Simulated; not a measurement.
## SiO$_{2}$: geometry relaxation (part 1 of 2)

The run: geometry relaxation of SiO$_{2}$ (P4₂/mnm, 6 atoms in the cell). Method and program: DFT PBE, scalar-relativistic, plane waves, PAW, no spin polarisation.

The structure was made by a generator, so it may or may not be a known phase.

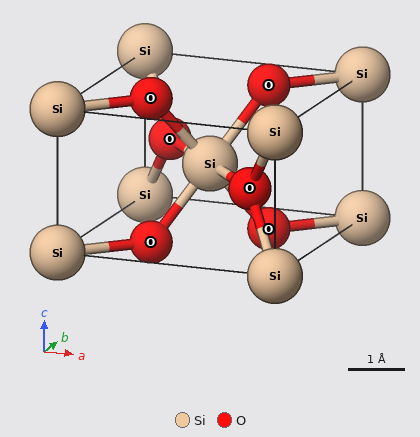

*The input geometry (ball-and-stick view of the cell of the calculation, seen slightly off an axis).*

Near neighbours in the crystal (not all of them lie inside the picture): Si has 6 O at 1.77 to 1.84 Å; O has 3 Si at 1.77 to 1.84 Å.

## Input file
```yaml
crystal:
  lattice:
    - [4.2355353035, 0.0, 0.0]
    - [0.0, 4.2355353035, 0.0]
    - [0.0, 0.0, 2.690780926]
  atoms:
    - { symbol: Si, position: [0.5, 0.5, 0.5] }
    - { symbol: Si, position: [0.0, 0.0, 0.0] }
    - { symbol: O, position: [0.1930666755, 0.8069333245, 0.5] }
    - { symbol: O, position: [0.3069333245, 0.3069333245, 0.0] }
    - { symbol: O, position: [0.8069333245, 0.1930666755, 0.5] }
    - { symbol: O, position: [0.6930666755, 0.6930666755, 0.0] }
basis:
  ecutwfc: 420
kpoints:
  mp_grid: { grid: [6, 6, 8] }
hamiltonian:
  xc: pbe
scf:
  occupations: { method: fixed }
output:
  forces: true
  stress: true
  eigenvalues: true
relax:
  adjacent_minimum: "off"
  f_tol: 0.001
  max_steps: 60
  cell: { stress_tol: 0.01 }
```

Hardware: 1 thread of AMD EPYC (Zen 3), 32 GiB of memory available, shared host.

Command:
```bash
dft run input.yaml --threads 1 --pin off --max-ram 2560MiB --backend cpu --events-out ev --progress --plain --runs-dir out
```

## The program's output
```
Engine: dft, x86_64-unknown-linux-gnu
Pseudopotentials: kind: paw
Pseudopotential: Si, paw, valence charge 4, recommended cutoff 420 eV (normal), Si.paw
Pseudopotential: O, paw, valence charge 6, recommended cutoff 420 eV (normal), O.paw
Functional definition: PBE
  parameter kappa = 0.804
  parameter beta = 0.06672455060314922
  exchange = pbe_x(kappa = kappa, mu = beta*pi^2/3)
  correlation = pbe_c(beta = beta)
Crystal: 6 atoms, lattice volume = 48.272 Å³
Basis set: ecut = 420 eV, 961 PW (Γ), exchange–correlation on 60×60×36 points (8 copies of the dense FFT grid, shifted against one another)
Bands: 22, of which v1, the nominal top of the filled ones, is band 16 counted from 1 (15 counted from 0)
Symmetry: 16 space group operations
Space group: P42/mnm (ITA 136), of the structure as read, at distance tolerance 3.6e-5 Å
k-points: 50 of 288
Non-local potential: Si, projectors of the file, l = 0: 2, l = 1: 2, l = 2: 2
Non-local potential: O, projectors of the file, l = 0: 2, l = 1: 2, l = 2: 1
PAW form: soft (Blöchl's): semilocal exchange-correlation on the pseudo side does not see the compensation charge
PAW one-centre angular grid: Si, 110 points (default); XC on 64 Gauss nodes
PAW one-centre angular grid: O, 110 points (default); XC on 64 Gauss nodes
Initial density: superposition of atomic densities (neutral atoms: chi_scale 0, normalization atom), corrected by the library's trained network
Initial wavefunctions: pseudopotential atomic-orbital guess
Functional: x = pbe(κ = 0.804, μ = 0.2195149727645171), c = pbe(β = 0.06672455060314922)
SCF iter   1: F=—  HF=-3547.017970 eV  |F-HF|=—  |Δ(HF+E_count)|=         —  Δρ=2.84e-3  dr2=1.24e-3  ethr=1.77e-3  ⟨swp⟩=4.5  Hψ=4972  notcnv=0  defer=198
preconditioner: auto → none  [insulator: Δε(μ)=5.039 eV  Ē_g=18.322 eV  n_scr=10 (ndim 8)  ℏωp=30.2 eV  f_vac=0.000  ε∞_Penn≈3.7]
SCF iter   2: F=—  HF=-3547.018723 eV  |F-HF|=—  |Δ(HF+E_count)|=   7.53e-4  Δρ=1.42e-3  dr2=3.00e-4  ethr=3.88e-6  ⟨swp⟩=2.0  Hψ=2351  notcnv=0  defer=200
SCF iter   3: F=—  HF=-3547.018843 eV  |F-HF|=—  |Δ(HF+E_count)|=   1.21e-4  Δρ=6.00e-4  dr2=5.12e-5  ethr=9.37e-7  ⟨swp⟩=2.0  Hψ=1711  notcnv=0  defer=200
SCF iter   4: F=—  HF=-3547.018871 eV  |F-HF|=—  |Δ(HF+E_count)|=   2.80e-5  Δρ=8.45e-5  dr2=2.04e-6  ethr=1.60e-7  ⟨swp⟩=2.4  Hψ=1939  notcnv=0  defer=188
SCF iter   5: F=—  HF=-3547.018871 eV  |F-HF|=—  |Δ(HF+E_count)|=   1.01e-7  Δρ=2.23e-5  dr2=1.57e-7  ethr=6.37e-9  ⟨swp⟩=2.0  Hψ=1748  notcnv=0  defer=189
SCF iter   6: F=-3547.018871 eV  HF=-3547.018871 eV  |F-HF|=4.44e-9  |Δ(HF+E_count)|=   2.96e-8  Δρ=5.30e-6  dr2=7.61e-9  ethr=3.13e-10  ⟨swp⟩=10.0  Hψ=5659  notcnv=0
SCF 1 converged in 6 iterations: F = -3547.018871 eV  dr2 = 7.61e-9
  greatest PAW one-centre occupation: 0.860 electrons in one spin orbital (limit 2), on the O atom at site 5 (counted from 0), in its partial waves of l = 0
relax step   1: F+E_penalty+E_count = -3547.01887122 eV  Δ(F+E_penalty+E_count) = +0.000e0 eV  max|allowed force component| = 4.441e-3 eV/Å  Δτ_max = 0.0000 Å  P = +0.008 GPa  Ω = 48.272 Å³  (6 SCF iters, dr2 threshold 1.00e-7 eV, accepted)
Crystal: 6 atoms, lattice volume = 48.273 Å³
Initial density: handed on by an earlier stage of this run
Initial wavefunctions: those handed on with the density
iter 1 solved again at ethr=4.31e-10 eV; its pass at ethr=3.10e-3 eV (dr2=1.38e-7 eV) is discarded
SCF iter   1: F=—  HF=-3547.018884 eV  |F-HF|=—  |Δ(HF+E_count)|=         —  Δρ=2.87e-5  dr2=1.95e-7  ethr=4.31e-10  ⟨swp⟩=2.4  Hψ=5158  notcnv=0
preconditioner: auto → none  [insulator: Δε(μ)=5.040 eV  Ē_g=18.317 eV  n_scr=10 (ndim 8)  ℏωp=30.2 eV  f_vac=0.000  ε∞_Penn≈3.7]
SCF iter   2: F=—  HF=-3547.018866 eV  |F-HF|=—  |Δ(HF+E_count)|=   1.80e-5  Δρ=1.20e-5  dr2=2.31e-8  ethr=4.31e-10  ⟨swp⟩=2.0  Hψ=1811  notcnv=0
SCF iter   3: F=—  HF=-3547.018866 eV  |F-HF|=—  |Δ(HF+E_count)|=   3.56e-9  Δρ=3.34e-6  dr2=1.81e-9  ethr=7.22e-11  ⟨swp⟩=2.1  Hψ=1596  notcnv=0
SCF iter   4: F=-3547.018866 eV  HF=-3547.018866 eV  |F-HF|=5.96e-11  |Δ(HF+E_count)|=  1.22e-10  Δρ=1.14e-6  dr2=1.95e-10  ethr=4.45e-12  ⟨swp⟩=6.1  Hψ=5165  notcnv=0
SCF 2 converged in 4 iterations: F = -3547.018866 eV  dr2 = 1.95e-10
  greatest PAW one-centre occupation: 0.860 electrons in one spin orbital (limit 2), on the O atom at site 4 (counted from 0), in its partial waves of l = 0
relax step   2: F+E_penalty+E_count = -3547.01886604 eV  Δ(F+E_penalty+E_count) = +5.185e-6 eV  max|allowed force component| = 2.156e-3 eV/Å  Δτ_max = 0.0001 Å  P = +0.006 GPa  Ω = 48.273 Å³  energy of the carried Pulay correction = -6.982e-6 eV  (4 SCF iters, dr2 threshold 1.42e-9 eV, accepted)
Crystal: 6 atoms, lattice volume = 48.276 Å³
iter 1 solved again at ethr=6.12e-10 eV; its pass at ethr=3.10e-3 eV (dr2=1.96e-7 eV) is discarded
SCF iter   1: F=—  HF=-3547.018865 eV  |F-HF|=—  |Δ(HF+E_count)|=         —  Δρ=2.96e-5  dr2=2.75e-7  ethr=6.12e-10  ⟨swp⟩=2.0  Hψ=4800  notcnv=0  defer=1
preconditioner: auto → none  [insulator: Δε(μ)=5.039 eV  Ē_g=18.316 eV  n_scr=10 (ndim 8)  ℏωp=30.2 eV  f_vac=0.000  ε∞_Penn≈3.7]
SCF iter   2: F=—  HF=-3547.018848 eV  |F-HF|=—  |Δ(HF+E_count)|=   1.75e-5  Δρ=1.28e-5  dr2=3.31e-8  ethr=6.12e-10  ⟨swp⟩=2.0  Hψ=1811  notcnv=0  defer=1
SCF iter   3: F=—  HF=-3547.018848 eV  |F-HF|=—  |Δ(HF+E_count)|=   4.15e-9  Δρ=3.94e-6  dr2=3.37e-9  ethr=1.04e-10  ⟨swp⟩=2.0  Hψ=1565  notcnv=0  defer=1
SCF iter   4: F=-3547.018848 eV  HF=-3547.018848 eV  |F-HF|=9.69e-11  |Δ(HF+E_count)|=  3.66e-10  Δρ=1.29e-6  dr2=2.81e-10  ethr=1.60e-12  ⟨swp⟩=7.1  Hψ=5633  notcnv=0
SCF 3 converged in 4 iterations: F = -3547.018848 eV  dr2 = 2.81e-10
relax step   3: F+E_penalty+E_count = -3547.01884785 eV  Δ(F+E_penalty+E_count) = +1.819e-5 eV  max|allowed force component| = 6.994e-4 eV/Å  Δτ_max = 0.0001 Å  P = -0.003 GPa  Ω = 48.276 Å³  energy of the carried Pulay correction = -2.614e-5 eV  (4 SCF iters, dr2 threshold 5.12e-10 eV, accepted)
iter 1 solved again at ethr=3.63e-10 eV; its pass at ethr=3.10e-3 eV (dr2=1.16e-7 eV) is discarded
SCF iter   1: F=—  HF=-3547.018864 eV  |F-HF|=—  |Δ(HF+E_count)|=         —  Δρ=2.22e-5  dr2=1.65e-7  ethr=3.63e-10  ⟨swp⟩=2.5  Hψ=5155  notcnv=0  defer=1
preconditioner: auto → none  [insulator: Δε(μ)=5.040 eV  Ē_g=18.316 eV  n_scr=10 (ndim 8)  ℏωp=30.2 eV  f_vac=0.000  ε∞_Penn≈3.7]
SCF iter   2: F=—  HF=-3547.018847 eV  |F-HF|=—  |Δ(HF+E_count)|=   1.74e-5  Δρ=9.89e-6  dr2=2.44e-8  ethr=3.63e-10  ⟨swp⟩=2.0  Hψ=1811  notcnv=0  defer=1
SCF iter   3: F=—  HF=-3547.018847 eV  |F-HF|=—  |Δ(HF+E_count)|=   3.57e-9  Δρ=3.86e-6  dr2=4.21e-9  ethr=7.64e-11  ⟨swp⟩=2.0  Hψ=1593  notcnv=0  defer=1
SCF iter   4: F=-3547.018847 eV  HF=-3547.018847 eV  |F-HF|=1.86e-11  |Δ(HF+E_count)|=   1.19e-9  Δρ=1.06e-6  dr2=1.85e-10  ethr=2.64e-12  ⟨swp⟩=7.1  Hψ=5597  notcnv=0
SCF 4 converged in 4 iterations: F = -3547.018847 eV  dr2 = 1.85e-10
relax step   4: F+E_penalty+E_count = -3547.01884652 eV  Δ(F+E_penalty+E_count) = +1.335e-6 eV  max|allowed force component| = 1.912e-4 eV/Å  Δτ_max = 0.0001 Å  P = +0.005 GPa  Ω = 48.276 Å³  energy of the carried Pulay correction = -2.773e-5 eV  (4 SCF iters, dr2 threshold 8.43e-10 eV, accepted)
Initial wavefunctions: pseudopotential atomic-orbital guess (no wavefunctions were taken with the density)
iter 1 solved again at ethr=1.52e-7 eV; its pass at ethr=3.10e-3 eV (dr2=4.88e-5 eV) is discarded
SCF iter   1: F=—  HF=-3547.018940 eV  |F-HF|=—  |Δ(HF+E_count)|=         —  Δρ=4.56e-6  dr2=3.35e-9  ethr=1.52e-7  ⟨swp⟩=3.0  Hψ=7995  notcnv=0  defer=200
eigensolver tolerance schedule: the retry pair's looser diagonalisation over-reported the residual by 14556.36 of it (diagonalisation noise at 2.51 of the residual, at the tolerance the schedule requests for it); recorded, not acted on — ethr = c·dr2/N_el stays at c = 1.0e-1
preconditioner: auto → none  [insulator: Δε(μ)=5.040 eV  Ē_g=18.318 eV  n_scr=10 (ndim 8)  ℏωp=30.2 eV  f_vac=0.000  ε∞_Penn≈3.7]
SCF iter   2: F=—  HF=-3547.018923 eV  |F-HF|=—  |Δ(HF+E_count)|=   1.70e-5  Δρ=2.83e-6  dr2=1.94e-9  ethr=1.05e-11  ⟨swp⟩=3.0  Hψ=2592  notcnv=0  defer=197
SCF iter   3: F=—  HF=-3547.018923 eV  |F-HF|=—  |Δ(HF+E_count)|=  6.28e-11  Δρ=1.83e-6  dr2=4.64e-10  ethr=6.05e-12  ⟨swp⟩=2.1  Hψ=1612  notcnv=0  defer=197
SCF iter   4: F=—  HF=-3547.018923 eV  |F-HF|=—  |Δ(HF+E_count)|=  3.66e-10  Δρ=4.97e-7  dr2=6.76e-11  ethr=1.45e-12  ⟨swp⟩=2.7  Hψ=1920  notcnv=0  defer=197
SCF iter   5: F=—  HF=-3547.018923 eV  |F-HF|=—  |Δ(HF+E_count)|=  1.82e-12  Δρ=1.68e-7  dr2=8.63e-12  ethr=1.00e-12  ⟨swp⟩=2.0  Hψ=1610  notcnv=0  defer=197
SCF iter   6: F=-3547.018923 eV  HF=-3547.018923 eV  |F-HF|=4.55e-13  |Δ(HF+E_count)|=  4.55e-13  Δρ=7.71e-8  dr2=1.45e-12  ethr=1.00e-12  ⟨swp⟩=10.9  Hψ=6328  notcnv=0
SCF 5 converged in 6 iterations: F = -3547.018923 eV  dr2 = 1.45e-12
relax step   5: F+E_penalty+E_count = -3547.01892332 eV  Δ(F+E_penalty+E_count) = -7.681e-5 eV  max|allowed force component| = 1.970e-4 eV/Å  Δτ_max = 0.0000 Å  P = +0.006 GPa  Ω = 48.276 Å³  stress off target by 5.18e-2 GPa  SCF on the basis re-selected at this cell (its energy is not comparable with the rows above)  (6 SCF iters)
basis re-selected at this cell: Δ(F+E_penalty+E_count) = -7.681e-5 eV, ΔP = +0.001 GPa vs the last step (what re-selecting the basis moved, of the pressure what is left beyond the Pulay correction that the steps carried, after the strain that the cell walked since its last selection, with what the two solves' SCF thresholds leave and, on support functions, any second-order correction that the steps lacked; it is no measure of the basis error at this ecutwfc). This SCF's stress stands 5.18e-2 GPa from its target on what of the cell is left free (relax.cell.stress_tol is 1.00e-2 GPa) and its largest allowed force component is 1.97e-4 eV/Å (relax.f_tol is 1.00e-3 eV/Å): not within both, so this SCF does not close the relaxation
Crystal: 6 atoms, lattice volume = 48.280 Å³
iter 1 solved again at ethr=1.06e-9 eV; its pass at ethr=3.10e-3 eV (dr2=3.39e-7 eV) is discarded
SCF iter   1: F=—  HF=-3547.018918 eV  |F-HF|=—  |Δ(HF+E_count)|=         —  Δρ=3.96e-5  dr2=5.36e-7  ethr=1.06e-9  ⟨swp⟩=2.6  Hψ=5128  notcnv=0  defer=18
SCF iter   2: F=—  HF=-3547.018900 eV  |F-HF|=—  |Δ(HF+E_count)|=   1.81e-5  Δρ=1.80e-5  dr2=8.17e-8  ethr=1.06e-9  ⟨swp⟩=2.0  Hψ=1801  notcnv=0  defer=18
SCF iter   3: F=-3547.018900 eV  HF=-3547.018900 eV  |F-HF|=3.14e-9  |Δ(HF+E_count)|=   1.14e-8  Δρ=4.33e-6  dr2=5.37e-9  ethr=2.09e-11  ⟨swp⟩=5.9  Hψ=6410  notcnv=0
SCF 6 converged in 3 iterations: F = -3547.018900 eV  dr2 = 5.37e-9
relax step   6: F+E_penalty+E_count = -3547.01889978 eV  Δ(F+E_penalty+E_count) = +2.354e-5 eV  max|allowed force component| = 2.497e-6 eV/Å  Δτ_max = 0.0001 Å  P = +0.001 GPa  Ω = 48.280 Å³  energy of the carried Pulay correction = -2.550e-5 eV  (3 SCF iters, dr2 threshold 6.70e-9 eV, accepted)
iter 1 solved again at ethr=1.63e-7 eV; its pass at ethr=3.10e-3 eV (dr2=5.22e-5 eV) is discarded
SCF iter   1: F=—  HF=-3547.019000 eV  |F-HF|=—  |Δ(HF+E_count)|=         —  Δρ=6.19e-6  dr2=6.12e-9  ethr=1.63e-7  ⟨swp⟩=3.0  Hψ=7987  notcnv=0  defer=200
eigensolver tolerance schedule: the retry pair's looser diagonalisation over-reported the residual by 8520.21 of it (diagonalisation noise at 0.81 of the residual, at the tolerance the schedule requests for it); recorded, not acted on — ethr = c·dr2/N_el stays at c = 1.0e-1
SCF iter   2: F=—  HF=-3547.018980 eV  |F-HF|=—  |Δ(HF+E_count)|=   1.99e-5  Δρ=3.18e-6  dr2=1.51e-9  ethr=1.91e-11  ⟨swp⟩=3.0  Hψ=2508  notcnv=0  defer=197
SCF iter   3: F=—  HF=-3547.018980 eV  |F-HF|=—  |Δ(HF+E_count)|=   1.00e-9  Δρ=1.64e-6  dr2=2.76e-10  ethr=4.72e-12  ⟨swp⟩=2.2  Hψ=1651  notcnv=0  defer=197
SCF iter   4: F=—  HF=-3547.018980 eV  |F-HF|=—  |Δ(HF+E_count)|=  4.74e-10  Δρ=4.96e-7  dr2=7.09e-11  ethr=1.00e-12  ⟨swp⟩=2.0  Hψ=1627  notcnv=0  defer=197
SCF iter   5: F=-3547.018980 eV  HF=-3547.018980 eV  |F-HF|=1.82e-12  |Δ(HF+E_count)|=  7.28e-12  Δρ=6.20e-8  dr2=1.62e-12  ethr=1.00e-12  ⟨swp⟩=10.0  Hψ=7420  notcnv=0
SCF 7 converged in 5 iterations: F = -3547.018980 eV  dr2 = 1.62e-12
relax step   7: F+E_penalty+E_count = -3547.01898003 eV  Δ(F+E_penalty+E_count) = -8.024e-5 eV  max|allowed force component| = 1.098e-5 eV/Å  Δτ_max = 0.0000 Å  P = +0.002 GPa  Ω = 48.280 Å³  stress off target by 2.74e-3 GPa  SCF on the basis re-selected at this cell (its energy is not comparable with the rows above)  (5 SCF iters)
```

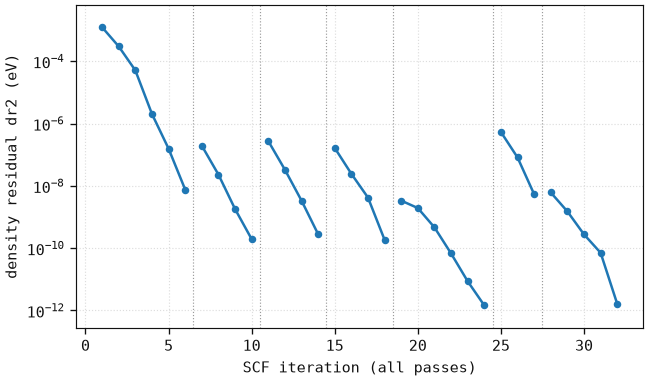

*Convergence of the self-consistent field: density residual dr2 against the SCF iteration. The dotted lines part the SCF passes of the relaxation: geometry steps, rejected trials and re-solves on a re-selected basis.*

The 7 passes take 3 to 6 iterations each, 32 in all.

Run time: the PBE cell relaxation behind this (6 atoms in its input) took 22 s of wall time on one thread of AMD EPYC 7R43 (Zen 3). The machine was shared, and the program was a development build.
